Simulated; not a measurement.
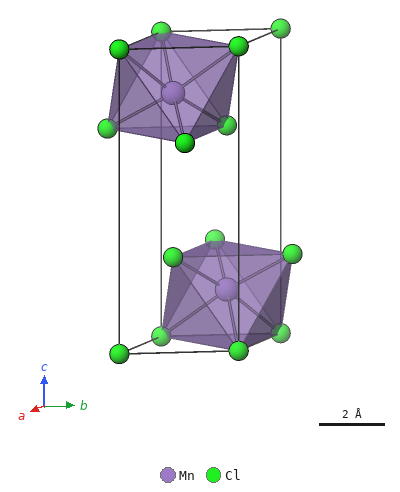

Fig. 1: The structure (polyhedral view of the cell of the calculation, seen slightly off an axis; polyhedra are completed across the faces of the cell).

**Single-point calculation of Mn$_{2}$Cl$_{3}$**

System: Mn$_{2}$Cl$_{3}$ (P-3m1, 5 atoms in the cell).
Method: DFT, PBE, plane waves, PAW, spin-polarised.

The structure was built on a prototype by a generator; it need not be a known phase.

Input file:
```yaml
crystal:
  lattice:
    - [3.7529659108, 0.0, 0.0]
    - [-1.8764829554, 3.2501638183, 0.0]
    - [0.0, 0.0, 9.5563498979]
  atoms:
    - { symbol: Mn, position: [0.3333333333, 0.6666666667, 0.1660893977], spin: 4.42 }
    - { symbol: Mn, position: [0.6666666667, 0.3333333333, 0.8339106023], spin: 4.42 }
    - { symbol: Cl, position: [0.0, 0.0, 0.0] }
    - { symbol: Cl, position: [0.3333333333, 0.6666666667, 0.7050961296] }
    - { symbol: Cl, position: [0.6666666667, 0.3333333333, 0.2949038704] }
basis:
  ecutwfc: 420
kpoints:
  mp_grid: { grid: [12, 12, 4] }
hamiltonian:
  xc: pbe
  pseudopotentials: { kind: paw, source: dft }
scf:
  occupations: { method: tetrahedron }
output:
  forces: true
  eigenvalues: true
  stress: true
magnetization:
  spin_polarized: true
```

Launched with:
```bash
dft run input.yaml --threads 1 --pin off --max-ram 2560MiB --backend cpu --events-out ev --progress --plain --runs-dir out
```

What the program printed:
```
Warning: output.forces, output.stress, relax.cell or npt_langevin: where a Kohn–Sham band that disperses or a degenerate level is filled in part under the method tetrahedron, the forces or the stress that this run publishes need not agree with its energy (scf.occupations.method in the input reference, under Limitations); prefer a smearing scheme for the forces or the stress
Warning: basis.ecutwfc = 420 eV is below the records' recommended 720 eV, and the density's cutoff is lower with it unless basis.ecutrho_ratio is high enough to keep the records' density cutoff: compare with a run at a higher cutoff
Engine: dft, x86_64-unknown-linux-gnu
Pseudopotentials: kind: paw
Pseudopotential: Mn, paw, valence charge 15, recommended cutoff 720 eV (normal), Mn.paw
Pseudopotential: Cl, paw, valence charge 7, recommended cutoff 660 eV (normal), Cl.paw
Functional definition: PBE
  parameter kappa = 0.804
  parameter beta = 0.06672455060314922
  exchange = pbe_x(kappa = kappa, mu = beta*pi^2/3)
  correlation = pbe_c(beta = beta)
Crystal: 5 atoms, lattice volume = 116.566 Å³
Basis set: ecut = 420 eV, 2263 PW (Γ), exchange–correlation on 54×54×128 points (8 copies of the dense FFT grid, shifted against one another)
Bands: 36, of which v1, the nominal top of the filled ones, is band 26 counted from 1 (25 counted from 0)
Symmetry: 12 space group operations
Space group: P-3m1 (ITA 164), of the structure as read, at distance tolerance 4.9e-5 Å
Magnetic group: BNS 164.85 (UNI 1315), of the structure as read, at distance tolerance 4.9e-5 Å
k-points: 69 of 576
Non-local potential: Mn, projectors of the file, l = 0: 3, l = 1: 3, l = 2: 3, l = 3: 2
Non-local potential: Cl, projectors of the file, l = 0: 2, l = 1: 2, l = 2: 2, l = 3: 1
PAW form: soft (Blöchl's): semilocal exchange-correlation on the pseudo side does not see the compensation charge
PAW one-centre angular grid: Mn, 590 points (default); XC on 64 Gauss nodes
PAW one-centre angular grid: Cl, 194 points (default); XC on 64 Gauss nodes
Initial density: superposition of atomic densities (chi_scale 0.1, normalization cell, long waves 12 % of neutral atoms (reshape's long-wave potential 1.12 eV rms, cloud 2.41 Å wide))
Starting moments: Σ|m| = 8.84 μB on 2 of 5 sites
Initial wavefunctions: pseudopotential atomic-orbital guess
Functional: x = pbe(κ = 0.804, μ = 0.2195149727645171), c = pbe(β = 0.06672455060314922)
SCF iter   1: F=—  HF=-11063.592542 eV  |F-HF|=—  |Δ(HF+E_count)|=         —  Δρ=3.72e-1 (↑1.13e-1 ↓3.72e-1)  dr2=4.37e2  dr2_m=2.43e1  M=0.808 μB ∫|m|=1.708 μB  β_m=0.30  ethr=3.10e-3  ⟨swp⟩=7.6  Hψ=22889  notcnv=0
preconditioner: auto → none  [metal: no gap  n_scr=36 (ndim 8)  ℏωp=20.3 eV  f_vac=0.159  sad-step TF]
SCF iter   2: F=—  HF=-11043.037974 eV  |F-HF|=—  |Δ(HF+E_count)|=    2.06e1  Δρ=9.78e-2 (↑7.14e-2 ↓9.78e-2)  dr2=1.96e1  dr2_m=1.16e0  M=9.061 μB ∫|m|=9.063 μB  β_m=1.00  ethr=3.10e-3  ⟨swp⟩=4.1  Hψ=13585  notcnv=0  defer=444
preconditioner: auto → Kerker (q_TF=auto, 2.377 Å⁻¹)  [metal: no gap  n_scr=36 (ndim 8)  ℏωp=20.3 eV  f_vac=0.125]
spin=Collinear: Kerker preconditioning applied to the charge; magnetization (m = ρ↑ − ρ↓) channel mixes plain (no charge-response kernel on spin).
SCF iter   3: F=—  HF=-11038.421795 eV  |F-HF|=—  |Δ(HF+E_count)|=    4.62e0  Δρ=4.49e-2 (↑2.38e-2 ↓4.49e-2)  dr2=3.54e0  dr2_m=2.75e-1  M=9.015 μB ∫|m|=9.031 μB  β_m=1.00  ethr=3.10e-3  ⟨swp⟩=3.4  Hψ=11811  notcnv=0  defer=385
SCF iter   4: F=—  HF=-11037.473958 eV  |F-HF|=—  |Δ(HF+E_count)|=   9.48e-1  Δρ=1.83e-2 (↑1.83e-2 ↓8.68e-3)  dr2=1.66e0  dr2_m=9.00e-2  M=9.000 μB ∫|m|=9.018 μB  β_m=0.30  ethr=3.10e-3  ⟨swp⟩=2.6  Hψ=10953  notcnv=0  defer=460
Mixer restart at iter 4: flushing history
spin-set hold released at iteration 4 (site moments contracting): the magnetisation degrees of freedom join the quasi-Newton model from the next iteration; the mixer history was flushed
SCF iter   5: F=—  HF=-11037.521603 eV  |F-HF|=—  |Δ(HF+E_count)|=   4.76e-2  Δρ=1.07e-2 (↑1.07e-2 ↓7.54e-3)  dr2=1.09e0  dr2_m=3.77e-2  M=9.000 μB ∫|m|=9.024 μB  β_m=0.60  ethr=3.10e-3  ⟨swp⟩=1.5  Hψ=6586  notcnv=0  defer=442
SCF iter   6: F=—  HF=-11037.541360 eV  |F-HF|=—  |Δ(HF+E_count)|=   1.98e-2  Δρ=5.58e-3 (↑5.58e-3 ↓3.04e-3)  dr2=5.78e-1  dr2_m=4.37e-3  M=9.000 μB ∫|m|=9.035 μB  β_m=0.60  ethr=2.14e-3  ⟨swp⟩=2.0  Hψ=4914  notcnv=0  defer=442
SCF iter   7: F=—  HF=-11037.473315 eV  |F-HF|=—  |Δ(HF+E_count)|=   6.80e-2  Δρ=2.26e-3 (↑2.23e-3 ↓2.26e-3)  dr2=3.28e-1  dr2_m=9.82e-5  M=9.000 μB ∫|m|=9.042 μB  β_m=0.80  ethr=1.13e-3  ⟨swp⟩=2.1  Hψ=6160  notcnv=0  defer=409
SCF iter   8: F=—  HF=-11037.413777 eV  |F-HF|=—  |Δ(HF+E_count)|=   5.95e-2  Δρ=1.98e-3 (↑1.98e-3 ↓1.40e-3)  dr2=2.71e-2  dr2_m=9.97e-4  M=9.000 μB ∫|m|=9.042 μB  β_m=0.90  ethr=6.43e-4  ⟨swp⟩=2.9  Hψ=7928  notcnv=0  defer=408
SCF iter   9: F=—  HF=-11037.420496 eV  |F-HF|=—  |Δ(HF+E_count)|=   6.72e-3  Δρ=6.63e-4 (↑6.63e-4 ↓6.40e-4)  dr2=3.11e-3  dr2_m=3.10e-5  M=9.000 μB ∫|m|=9.036 μB  β_m=0.95  ethr=5.32e-5  ⟨swp⟩=3.1  Hψ=8321  notcnv=0  defer=411
SCF iter  10: F=—  HF=-11037.422899 eV  |F-HF|=—  |Δ(HF+E_count)|=   2.40e-3  Δρ=1.90e-4 (↑1.65e-4 ↓1.90e-4)  dr2=2.49e-4  dr2_m=4.82e-6  M=9.000 μB ∫|m|=9.034 μB  β_m=0.98  ethr=6.11e-6  ⟨swp⟩=3.4  Hψ=8392  notcnv=0  defer=411
SCF iter  11: F=—  HF=-11037.423254 eV  |F-HF|=—  |Δ(HF+E_count)|=   3.56e-4  Δρ=6.72e-5 (↑6.72e-5 ↓5.21e-5)  dr2=1.88e-5  dr2_m=8.22e-7  M=9.000 μB ∫|m|=9.033 μB  β_m=0.99  ethr=4.89e-7  ⟨swp⟩=3.6  Hψ=8504  notcnv=0  defer=411
SCF iter  12: F=—  HF=-11037.423710 eV  |F-HF|=—  |Δ(HF+E_count)|=   4.56e-4  Δρ=1.91e-5 (↑1.91e-5 ↓1.88e-5)  dr2=3.46e-6  dr2_m=2.02e-8  M=9.000 μB ∫|m|=9.033 μB  β_m=0.99  ethr=3.69e-8  ⟨swp⟩=3.7  Hψ=8890  notcnv=0  defer=411
SCF iter  13: F=—  HF=-11037.423716 eV  |F-HF|=—  |Δ(HF+E_count)|=   5.67e-6  Δρ=6.98e-6 (↑6.54e-6 ↓6.98e-6)  dr2=5.67e-7  dr2_m=3.76e-9  M=9.000 μB ∫|m|=9.033 μB  β_m=1.00  ethr=6.78e-9  ⟨swp⟩=3.2  Hψ=8133  notcnv=0  defer=411
SCF iter  14: F=-11037.423717 eV  HF=-11037.423717 eV  |F-HF|=4.02e-8  |Δ(HF+E_count)|=   1.34e-6  Δρ=2.92e-6 (↑2.92e-6 ↓2.21e-6)  dr2=4.32e-8  dr2_m=1.00e-9  M=9.000 μB ∫|m|=9.033 μB  ethr=1.96e-10  ⟨swp⟩=8.9  Hψ=25286  notcnv=0
SCF 1 converged in 14 iterations: F = -11037.423717 eV  dr2 = 4.32e-8
  greatest PAW one-centre occupation: 0.999 electrons in one spin orbital (limit 2), on the Mn atom at site 1 (counted from 0), in its partial waves of l = 0
```

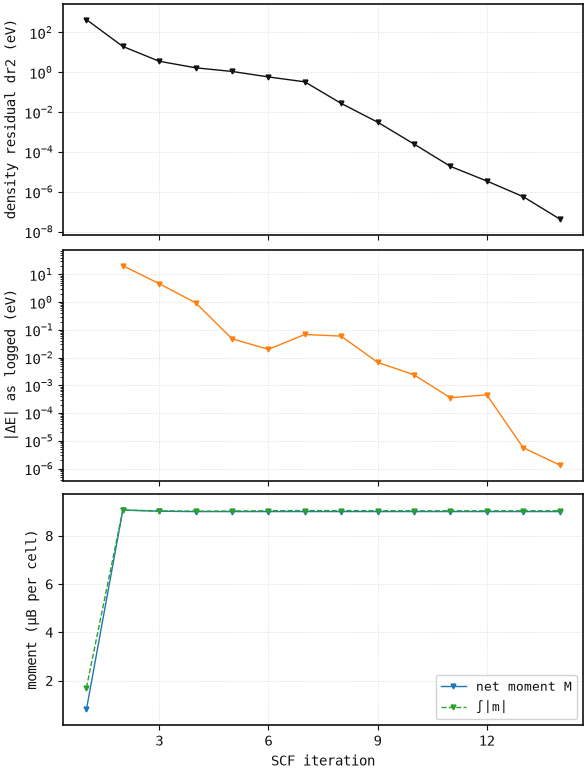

Fig. 2: Convergence of the self-consistent field: density residual dr2, size of the energy change and magnetic moment against the SCF iteration. The residual falls at every step. The net moment goes from 0.8 to 9.0 μB per cell.

```
this state was not tested for a lower state beside it, because cold or Methfessel-Paxton smearing, or corrected tetrahedra, fill the levels in a way that the test cannot read (fill_not_monotonic; see scf.lower_state_search)
SCF converged after 14 iterations
Magnetization: 9.0000 μB (30.0000 up, 21.0000 down)
Absolute magnetization: 9.0315 μB (∫|ρ↑−ρ↓|, with the PAW one-centre terms)
Spin contamination: 0.0575 ħ² per cell (⟨S²⟩ above its minimum at these occupations)
Per-site moments (μB) at R_I (Å): [(4.004057469281437, 1.0279669904275077), (4.004057469281437, 1.0279669904275077), (0.10013712394764598, 1.1079406150186735), (0.08672424494639716, 1.0279669904275077), (0.08672424494639826, 1.0279669904275077)]
Free energy (F): -11037.423717 eV
Harris-Foulkes:  -11037.423717 eV  (|F-HF|=4.02e-8)
Internal energy: -11037.423520 eV  (E = F + TS)
E sigma→0 (E₀):  -11037.423717 eV
Entropy (-TS):   -0.000197 eV (-0.039 meV/atom)
Fermi energy:    7.473222 eV
--- Per-component energies (eV) ---
  E_band       = -769.093282
  E_kinetic    = 1595.610176
  E_local      = -8397.536911  (includes V_loc(G=0)·N_el)
  E_nonlocal   = 540.118802
  E_hartree    = 3084.312192
  E_xc         = -663.598766
  E_vxc        = -754.006954  (∫ρ·V_xc dr)
  E_paw        = -4179.037477  (= ΣΔE_a)
  E_vpaw       = 78.104408  (= ΣTr[D̂ρ^β])
  E_aug_tail   = 0.000337  (compensation charges beyond the density's cutoff)
  E_ewald      = -3017.291873
  E_smearing   = -0.000197  (= −TS)
  E_closure    = 0.000000  (closes the sum)
  Σ components = -11037.423717   (vs F -11037.423717, Δ=0.00e0)
--- Forces (eV/Å), atoms counted from 1 ---
  atom   1  Mn     0.00000000    -0.00000000     0.02143530
  atom   2  Mn     0.00000000     0.00000000    -0.02143530
  atom   3  Cl     0.00000000    -0.00000000     0.00000000
  atom   4  Cl     0.00000000    -0.00000000    -0.00333461
  atom   5  Cl     0.00000000     0.00000000     0.00333461
  max |Σ_I F_I| component: 3.70e-17 eV/Å
--- Stress (GPa, compression-positive) ---
        0.020148       0.000000       0.000000
        0.000000       0.020148      -0.000000
        0.000000      -0.000000       0.096633
  P = ⅓ Tr σ = 0.0456 GPa (0.456 kbar)
--- Band table (eV; the first three rows and the last of 138) ---
  k-point 0 ↑: bands = ["-74.7814", "-74.7813", "-43.5255", "-43.5255", "-43.5229", "-43.5229", "-43.4875", "-43.4859", "-11.1182", "-9.9380", "-9.8318", "-0.5151", "0.8890", "0.8890", "1.2252", "1.7751", "1.7751", "2.4790", "2.4790", "2.6620", "3.9860", "3.9860", "4.2063", "4.2063", "4.3114", "4.6712", "5.2198", "5.2198", "5.8062", "5.8062", "7.5434", "9.5881", "9.9370", "12.6397", "12.6397", "12.8297"]
  k-point 1 ↑: bands = ["-74.7814", "-74.7813", "-43.5260", "-43.5260", "-43.5234", "-43.5234", "-43.4924", "-43.4885", "-11.1176", "-9.9524", "-9.8178", "-0.5436", "0.8875", "0.8875", "1.3401", "1.7776", "1.7776", "2.4750", "2.4750", "2.5448", "3.9745", "3.9745", "4.1979", "4.1979", "4.3191", "4.6328", "5.2197", "5.2197", "5.7988", "5.7988", "7.6987", "9.5329", "9.7971", "12.6275", "12.6275", "12.8807"]
  k-point 2 ↑: bands = ["-74.7814", "-74.7813", "-43.5282", "-43.5282", "-43.5262", "-43.5262", "-43.4928", "-43.4912", "-11.1169", "-9.9643", "-9.8062", "-0.5702", "0.8846", "0.8846", "1.4764", "1.7778", "1.7778", "2.4056", "2.4704", "2.4704", "3.9624", "3.9624", "4.1890", "4.1890", "4.3220", "4.6016", "5.2146", "5.2146", "5.7833", "5.7833", "7.8782", "9.4136", "9.6999", "12.6072", "12.6072", "12.9341"]
  k-point 68 ↓: bands = ["-70.3868", "-70.3868", "-39.1786", "-39.1783", "-39.1783", "-39.1774", "-39.1774", "-39.1770", "-10.5008", "-9.4471", "-9.4471", "-0.0385", "-0.0385", "0.4278", "1.3718", "1.5036", "1.5036", "1.7723", "2.3846", "2.3846", "7.6729", "7.7818", "7.7818", "8.0845", "8.1018", "8.1018", "8.5880", "8.6546", "8.6546", "9.1174", "11.5443", "11.5443", "12.6523", "12.9032", "12.9032", "13.5472"]
```

Results in brief:

- outcome: converged
- space group (tolerance 0.01 Å): P-3m1 (164)
- electrons treated: 51
- free energy: −11037.4237 eV
- Fermi energy: 7.473 eV
- gap on the k-point mesh: none (metallic)
- net moment of the cell: 9.00 μB
- integrated absolute moment: 9.03 μB
- pressure: 0.05 GPa
- largest force (length of the vector): 0.021 eV/Å
- hardware: 1 thread of Intel Xeon @ 2.90GHz (Ice Lake), 192 GiB of memory available, shared host
- wall time: 47 s
- peak memory: 0.7 GiB

Settings chosen away from the usual ones: scf.occupations.width removed; scf.occupations.method set to tetrahedron (from gaussian); hamiltonian.pseudopotentials set to {"kind": "paw", "source": "dft"}. These settings are looser than, or depart from, a standard set-up, so the numbers are not reference values for this system. The program warns: the cutoff is below the recommended one; the state was not tested for a lower one; forces and stress from tetrahedron occupations may miss the slope of the energy.
